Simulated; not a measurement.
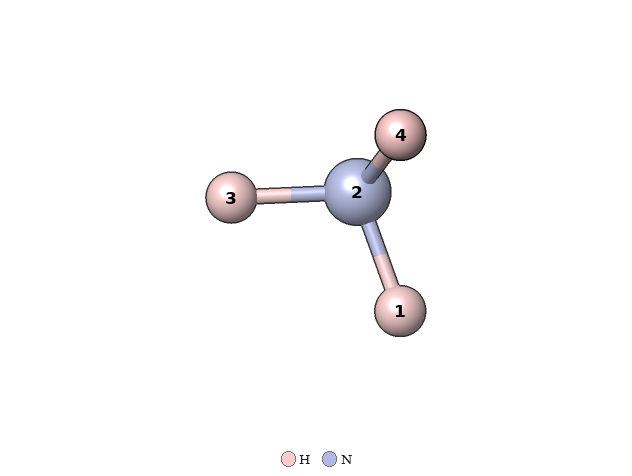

The atoms are numbered. The computed structure is the end point of a PBE0-D4/def2-TZVP optimisation.

How are the neighbours of atom 2 arranged?

N2 has 3 neighbours (H1 at 1.01, H3 at 1.01, H4 at 1.01 Å); the arrangement is trigonal pyramidal.

Cost: the PBE0-D4/def2-TZVP relaxation behind this (4 atoms in its input) took 0.5 s on 8 threads of Arm Neoverse V2. The host was shared, and the program was a development build.
